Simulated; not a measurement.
# Layer-resolved density of states of a monolayer of 1T-BiTeI

The density of states of a monolayer of 1T-BiTeI, projected onto the atoms of each layer (PBE, 12 × 12 k-points in the plane). Symbols along the top name the layers, the dashed line is the valence edge. The brightest or darkest 1 % of values share one colour.

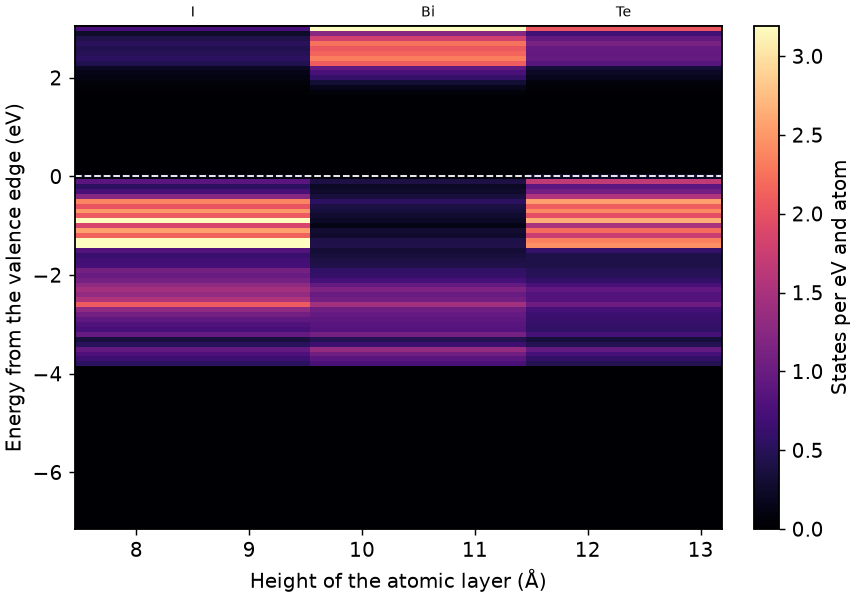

On this mesh of k-points the gap is 1.63 eV, and no layer has states in it. In the top 1 eV of the valence band the Te layer at 12.3 Å has the most states per atom (1.71 per eV), in the lowest 1 eV of the conduction band the Bi layer at 10.6 Å (1.04). Only some of the empty bands were computed, so the map stops below the last of them and may lack states near its top. Spin–orbit coupling is left out. The sheet is a model: the run doesn't tell whether it can be made.

Run time: 1.7 min on 2 threads of Arm Neoverse N1, shared host (SCF, bands and DOS, PBE, BiTeI, 3 atoms, k-mesh 12×12×1, cutoff 420 eV).
